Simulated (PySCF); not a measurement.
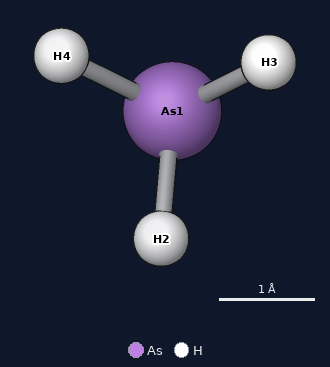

Figure 1. The input geometry of run A (ball-and-stick view, seen on its broad side; atoms are numbered from 1 in the order of the input).

**Two runs on AsH3**

System: AsH3 (Arsine).
Method of run A: TDDFT PBE0/def2-SVP, vertical, gas phase, core orbitals frozen in the response (PySCF 2.14.0).

The geometry comes from this level: PBE0-D3(BJ)/def2-SVP. Text and figures count atoms from 1; the logs count them from 0 in places.

Input, run A:
```
{"job": {"kind": "uv", "xc": "PBE0", "basis": "def2-SVP"}, "charge": 0, "multiplicity": 1}
As     0.037315    -0.038134     0.617511
H     -0.715955    -1.043446    -0.246865
H     -0.500254     1.139167    -0.189432
H      1.282654    -0.138477    -0.257395
```

The first line tells a small driver script what to run in PySCF; the rest is the geometry in Å.

Launched with:
```bash
OMP_NUM_THREADS=1 python <driver script> task.json out
```

Hardware: 1 CPU thread, shared host.

Output (run A):
```
coarse grid: 14752 points
cycle   1  E = -2237.1041549017  dE = -9.099e-01  |g| = 1.423e-01  |ddm| = 1.614e+00
cycle   2  E = -2237.1063685457  dE = -2.214e-03  |g| = 8.629e-02  |ddm| = 2.649e-01
cycle   3  E = -2237.1074359848  dE = -1.067e-03  |g| = 3.177e-03  |ddm| = 7.203e-02
cycle   4  E = -2237.1074396578  dE = -3.673e-06  |g| = 1.293e-03  |ddm| = 6.570e-03
final grid: 29192 points
cycle   5  E = -2237.1074494277  dE = -3.744e-07  |g| = 8.870e-04  |ddm| = 2.740e-03
cycle   6  E = -2237.1074495320  dE = -1.043e-07  |g| = 7.079e-04  |ddm| = 1.512e-03
cycle   7  E = -2237.1074496063  dE = -7.422e-08  |g| = 5.886e-05  |ddm| = 5.248e-04
cycle   8  E = -2237.1074496071  dE = -8.072e-10  |g| = 7.574e-06  |ddm| = 5.976e-05
converged SCF energy = -2237.1074496071

Static polarisability (au): isotropic 27.791, principal 26.156 28.604 28.614

Singlet excitations
state   eV       nm        f      main configurations
  1   7.4903    165.5   0.10351   H->L 0.93
  2   7.4908    165.5   0.10350   H->L+1 0.93
  3   8.1264    152.6   0.12937   H->L+2 0.97
  4   9.2781    133.6   0.00000   H-2->L 0.47, H-1->L+1 0.47
  5  10.0470    123.4   0.05464   H-1->L+1 0.20, H-2->L 0.20, H-2->L+2 0.20
  6  10.0483    123.4   0.05486   H-1->L 0.20, H-2->L+1 0.20, H-1->L+2 0.20
  7  10.8863    113.9   0.58881   H-1->L 0.44, H-2->L+1 0.44
  8  10.9967    112.7   0.83321   H-1->L+2 0.65, H-2->L+1 0.08, H-1->L 0.08
  9  10.9978    112.7   0.83309   H-2->L+2 0.65, H-1->L+1 0.08, H-2->L 0.08
 10  15.0705     82.3   0.00059   H->L+4 0.99

Triplet excitations (Tamm-Dancoff, eV): 5.9367 5.9374 7.2632 8.1807
```

For run B the input was changed thus:
```diff
-"basis": "def2-SVP"
+"basis": "6-31G*"
```

How does run B compare with run A?

The total energy of run B is 11.1 kcal/mol higher, which measures the change of settings and not a stability. The LUMO goes from 0.84 to 0.90 eV. The dipole moment goes from 0.50 to 0.65 D. The lowest excitation goes from 7.49 to 7.55 eV. The strongest computed line goes from 11.00 to 12.04 eV (the strongest in each run, whichever transition that is). The SCF takes 9 iterations against 8. The basis functions go from 47 to 38.

Output (run B):
```
coarse grid: 14752 points
cycle   1  E = -2237.0852746506  dE = -8.911e-01  |g| = 1.463e-01  |ddm| = 1.600e+00
cycle   2  E = -2237.0880577967  dE = -2.783e-03  |g| = 8.620e-02  |ddm| = 2.703e-01
cycle   3  E = -2237.0897561494  dE = -1.698e-03  |g| = 6.798e-03  |ddm| = 1.022e-01
cycle   4  E = -2237.0897651466  dE = -8.997e-06  |g| = 4.210e-03  |ddm| = 1.224e-02
cycle   5  E = -2237.0897689377  dE = -3.791e-06  |g| = 3.949e-04  |ddm| = 4.880e-03
final grid: 29192 points
cycle   6  E = -2237.0897769508  dE = -2.488e-08  |g| = 3.546e-04  |ddm| = 7.698e-04
cycle   7  E = -2237.0897769557  dE = -4.939e-09  |g| = 3.445e-04  |ddm| = 4.789e-04
cycle   8  E = -2237.0897769660  dE = -1.027e-08  |g| = 1.558e-05  |ddm| = 1.844e-04
cycle   9  E = -2237.0897769661  dE = -9.459e-11  |g| = 1.937e-06  |ddm| = 2.022e-05
converged SCF energy = -2237.0897769661

Static polarisability (au): isotropic 25.262, principal 24.285 25.745 25.755

Singlet excitations
state   eV       nm        f      main configurations
  1   7.5465    164.3   0.10474   H->L 0.91
  2   7.5469    164.3   0.10473   H->L+1 0.91
  3   9.0041    137.7   0.14150   H->L+2 0.95
  4   9.3814    132.2   0.00000   H-2->L 0.48, H-1->L+1 0.48
  5  10.3268    120.1   0.13898   H-1->L+1 0.27, H-2->L 0.27, H-2->L+1 0.15
  6  10.3279    120.0   0.13938   H-1->L 0.27, H-2->L+1 0.27, H-1->L+1 0.15
  7  10.9836    112.9   0.59862   H-2->L+1 0.42, H-1->L 0.42
  8  12.0427    103.0   0.69833   H-1->L+2 0.74
  9  12.0437    102.9   0.69811   H-2->L+2 0.74
 10  12.5089     99.1   0.08622   H->L+4 0.92

Triplet excitations (Tamm-Dancoff, eV): 6.0351 6.0358 7.8167 8.5639
```

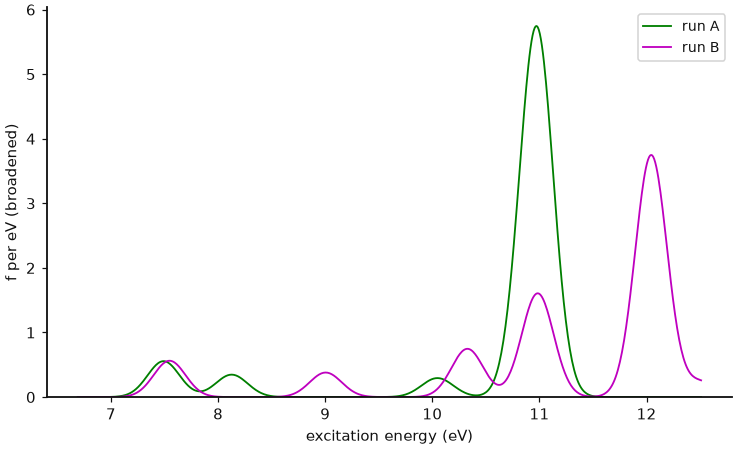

Figure 2. Absorption of the two runs from their computed states, each broadened by a Gaussian of 0.35 eV full width; the range ends where the shorter list of states ends.

The two runs side by side:

```csv
quantity,run A,run B
outcome,converged,converged
total energy (hartree),−2237.107450,−2237.089777
HOMO (eV),−7.76,−7.76
LUMO (eV),0.84,0.90
dipole moment (D),0.50,0.65
lowest excitation (eV),7.49,7.55
SCF iterations,8,9
strongest computed line (eV),11.00,12.04
basis functions,47,38
wall time (shared host),1.7 s,1.5 s
```

For both runs: Spin–orbit coupling is left out, which matters for the heavy atoms.

Hardware used for the timed runs behind this: one thread of Arm Neoverse N1. The machines were shared with other jobs.
